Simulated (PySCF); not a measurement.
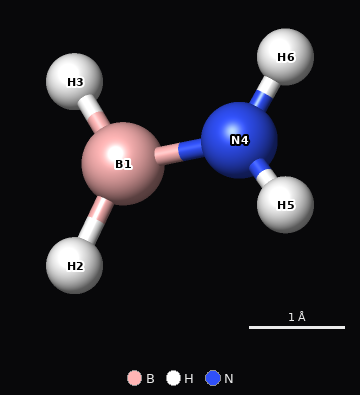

The starting structure (ball-and-stick view, seen at a tilt; atoms are numbered from 1 in the order of the input). Bond lengths as drawn: B–H 1.20 Å, B–N 1.39 Å and H–N 1.01 Å.

## Run report: BNH$_{4}$, geometry relaxation

The run: geometry relaxation of BNH$_{4}$. Method and program: RKS PBE0-D4/def2-TZVP, density fitting (PySCF 2.14.0).

Input:
```python
import json, numpy as np
from pyscf import gto, scf, dft, mp, cc
EV, BOHR = 27.211386245988, 0.529177210903
mol = gto.M(atom="""
B -0.742299 -0.315766 0.289705
H -1.323425 -0.545899 -0.731106
H -0.334862 -1.190111 0.998445
N -0.537327 1.002331 0.663456
H -0.852084 1.785670 0.116798
H -0.058264 1.267713 1.506994
""", basis="def2-tzvp", charge=0, spin=0, max_memory=7225, verbose=0)
def mean_field(mol, dm=None):
    mf = dft.RKS(mol, xc="pbe0").density_fit()
    mf.conv_tol = 1e-9; mf.grids.level = 4
    mf.kernel(dm0=dm)
    if not mf.converged: mf = mf.newton().run(mf.mo_coeff, mf.mo_occ)
    assert mf.converged
    return mf
def d4(mol):
    from pyscf.dispersion.dftd4 import DFTD4Dispersion
    real = gto.M(atom=[(mol.atom_pure_symbol(i), mol.atom_coord(i)) for i in range(6)], unit='B', charge=mol.charge, spin=None, basis='def2-svp', verbose=0)
    r = DFTD4Dispersion(real, xc="pbe0", atm=True).get_dispersion(grad=True); return r["energy"], r["gradient"]
def energy_and_gradient(mol, dm=None):
    mf = mean_field(mol, dm); e, g = d4(mol)
    return mf, (mf.e_tot + e) * EV, (mf.nuc_grad_method().kernel()[:6] + g) * EV / BOHR
out = {}
# rational-function steps on a BFGS-updated Hessian; the first Hessian (eV/A^2) comes from GFN2-xTB
H = np.load("h0.npy"); x = mol.atom_coords(unit="A").ravel(); dm = old = None; trust = 0.2; steps = []
for it in range(90):
    mol.set_geom_(x.reshape(-1, 3), unit="A"); mf, e, g = energy_and_gradient(mol, dm); g = g.ravel(); dm = mf.make_rdm1()
    print(f"relax step {it + 1}: E = {e:.6f} eV, largest force component {abs(g).max():.4f} eV/A", flush=True); steps.append([e, x.reshape(-1, 3).tolist(), (-g).reshape(-1, 3).tolist()])
    if abs(g).max() < 0.008: out['converged'] = True; break
    if old is not None:
        s, z = x - old[0], g - old[1]
        if s @ z > 1e-8: H = H + np.outer(z, z) / (s @ z) - np.outer(H @ s, H @ s) / (s @ H @ s)
        trust = max(0.03, trust / 2) if e > old[2] + 1e-4 else min(0.35, trust * 1.3)
    w, V = np.linalg.eigh(H); w = np.maximum(abs(w), 0.08); f = V.T @ g; M = np.diag(np.append(w, 0.0)); M[-1, :-1] = M[:-1, -1] = f
    dx = V @ (-f / (w - np.linalg.eigvalsh(M)[0])); big = np.linalg.norm(dx.reshape(-1, 3), axis=1).max(); dx *= min(1, trust / big)
    old = (x, g, e); x = x + dx
out.update(energy=e, forces=steps[-1][2], positions=steps[-1][1], steps=steps)
out['s2'] = mf.spin_square()[0]; out['nelec'] = mol.nelec
print(f"Total energy {out['energy']:.6f} eV, <S^2> {out['s2']:.4f}")
json.dump(out, open("out.json", "w"), default=float)
```

Run on 4 threads of Intel Xeon, 163 GiB of memory available, shared host.

Launched with:
```bash
OMP_NUM_THREADS=4 python run.py
```

Output:
```
relax step 1: E = -2230.366111 eV, largest force component 0.0207 eV/A
relax step 2: E = -2230.366118 eV, largest force component 0.0021 eV/A
Total energy -2230.366118 eV, <S^2> 0.0000
```

Trajectory as extended XYZ (Å, eV, eV/Å), 2 frames, from step=1 to step=2:
```
6
Properties=species:S:1:pos:R:3:forces:R:3 step=1 energy=-2230.36611
B    -0.7423   -0.3158    0.2897   -0.0054   0.0148   0.0081
H    -1.3234   -0.5459   -0.7311    0.0025   0.0003  -0.0024
H    -0.3349   -1.1901    0.9984    0.0024   0.0005  -0.0008
N    -0.5373    1.0023    0.6635    0.0002  -0.0207  -0.0073
H    -0.8521    1.7857    0.1168   -0.0025   0.0032  -0.0022
H    -0.0583    1.2677    1.5070    0.0027   0.0020   0.0046
6
Properties=species:S:1:pos:R:3:forces:R:3 step=2 energy=-2230.36612
B    -0.7430   -0.3154    0.2901    0.0019  -0.0011  -0.0013
H    -1.3231   -0.5455   -0.7313   -0.0006   0.0002   0.0008
H    -0.3348   -1.1897    0.9985   -0.0007   0.0002   0.0001
N    -0.5372    1.0023    0.6633   -0.0007   0.0021   0.0009
H    -0.8526    1.7857    0.1169    0.0003  -0.0007   0.0001
H    -0.0583    1.2680    1.5070   -0.0003  -0.0006  -0.0006
```

Summary:

```json
{"quantity": "outcome", "value": "converged"}
{"quantity": "total energy", "value": "−2230.3661 eV"}
{"quantity": "largest force (length of the vector) at the end", "value": "0.003 eV/Å"}
{"quantity": "wall time", "value": "3.7 s (CPU time 11 s)"}
{"quantity": "peak memory", "value": "0.82 GiB"}
```
